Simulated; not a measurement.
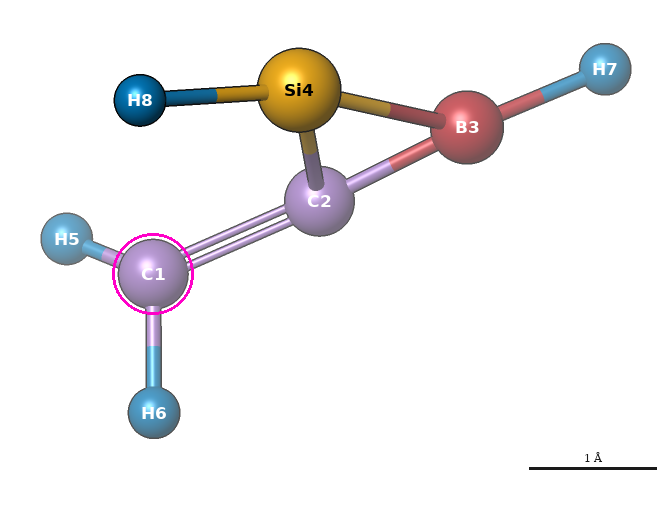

Simulated data, not a measurement (program: the program).

Orthographic view. Atoms fade into the background with distance from the viewer. State: charge +1, singlet. Geometry: atoms displaced at random (about 0.06 Å) from a stationary point of PBE0-D4.

**Which atoms are bonded to the circled atom?**

The circled atom is C1; it is bonded to C2, H5, H6.

**What is the shortest path along bonds from the circled atom to H7?**

C1–C2–B3–H7, 3 bonds; through space the two are 3.93 Å apart.

**Which atom is nearest the viewer?**

H8, 1.9 Å in front of the mean position.

**Of C2 and Si4, which is nearer the viewer?**

Si4; the bond to C2 points away from the viewer, so it looks shorter than its 1.76 Å.

Timing: the PBE-D4/def2-TZVPP run behind this (8 atoms in its input) took 1.2 s of wall time on 2 threads (processor not recorded). The program was a development build.
